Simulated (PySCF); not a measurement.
C₆H₁₀N₂OSi (SMILES C=C(OC)[SiH2]/N=C/CC#N)

```xyz
20

C    -2.6189   -0.4720   -0.8163
C    -1.5127    0.2463   -0.6714
O    -1.1610    0.9711    0.4313
C    -1.9966    0.9198    1.5625
Si   -0.1230    0.4193   -1.9464
N     1.1584   -0.4178   -1.1586
C     2.1125   -0.0872   -0.4274
C     2.9324   -1.1357    0.2827
C     2.7023   -1.0241    1.7013
N     2.5069   -0.9261    2.8228
H    -2.7861   -1.0032   -1.7342
H    -3.3851   -0.5642   -0.0643
H    -1.5080    1.5225    2.3262
H    -2.9862    1.3346    1.3446
H    -2.1072   -0.1074    1.9236
H     0.0747    1.8427   -2.2417
H    -0.3538   -0.3779   -3.1457
H     2.4199    0.9458   -0.2289
H     3.9978   -0.9824    0.0874
H     2.6286   -2.1311   -0.0505
```

Geometry: GFN2-xTB.

Computed with PBE0/pcSseg-1, SCF density, gas phase, non-relativistic (PySCF).

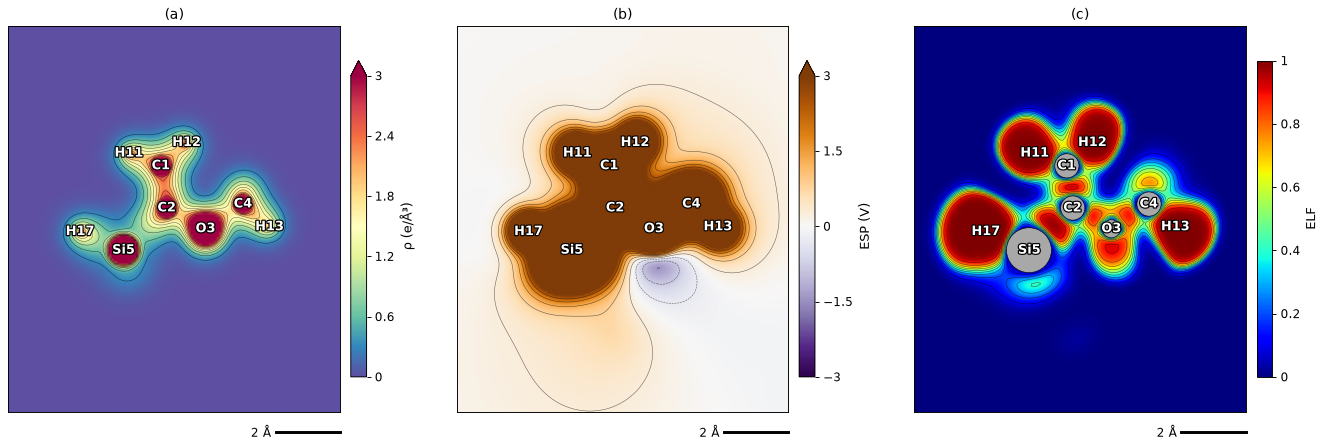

Figure 1. (a) total electron density; (b) electrostatic potential; (c) ELF on the plane of atoms C1, C2 and Si5. Grey discs cover the atomic cores in the ELF map.

Q: Describe what can be read from this map.

A: Atoms in the plane: C, O, Si and H.
C–C (1.33 Å): ρ at the midpoint is about 2.3 e/Å³; the ELF peaks at about 0.95 between the atoms: a short, multiple covalent bond.
C–O (1.37 Å): ρ is about 2.3 e/Å³ halfway, with its minimum of 1.9 e/Å³ about 0.5 Å from C; the ELF peaks at about 0.90 between the atoms; a polar covalent bond.
C–Si (1.89 Å): ρ is about 0.95 e/Å³ halfway; the ELF peaks at about 1 between the atoms (a shared electron pair).
C–H (1.07 Å): ρ is about 2 e/Å³ halfway; the ELF climbs to about 1 towards the hydrogen, as it does in any bond to H (an ordinary covalent bond to hydrogen).
The ELF also peaks beside O3, away from the bonds: lone-pair regions.
In this plane, outside the dense part of the molecule, the potential is most negative (−1.4 V) near O3.

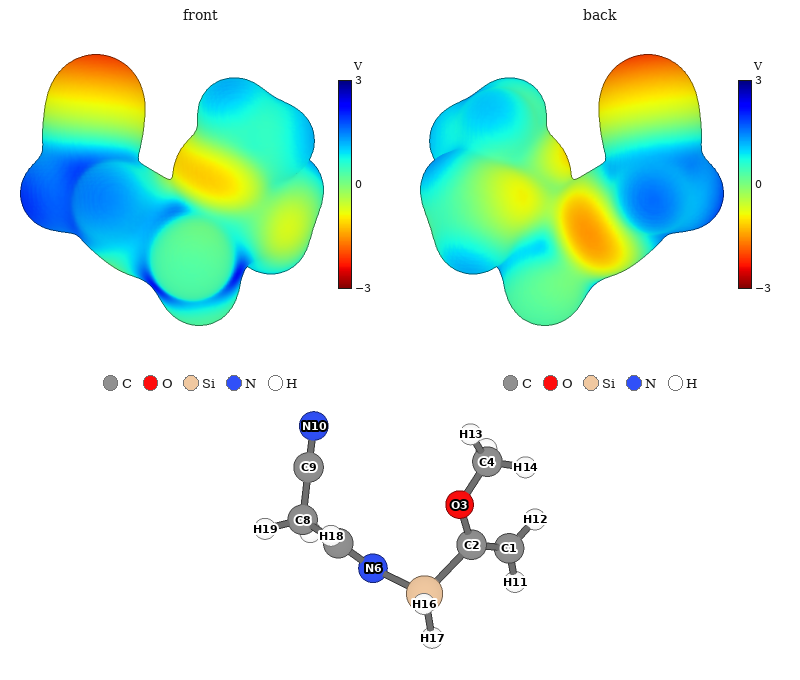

Figure 2. The molecular electrostatic potential painted on the density surface at 0.004 e/bohr³, seen from the front and from behind; the colour scale runs from red (negative) to blue (positive). The bare structure is drawn below in the same view.

Q: Which sites attract a positive test charge, and which a negative one?

A: A positive charge is drawn to the negative regions and a negative charge to the positive ones. The most negative region (about −2.0 V) lies over N10, the most positive (about +2.0 V) over Si5 and H19. N10 is a likely acceptor of a hydrogen bond.

Q: What dipole moment does the calculation give?

A: Its dipole moment is 2.28 D.

Run time: the PBE0/pcSseg-1 NMR shielding run behind this (20 atoms in its input) took 50 s of wall time on one thread of Arm Neoverse V2, with a peak memory of 1.1 GiB. The host was shared with other jobs, which can slow a run.
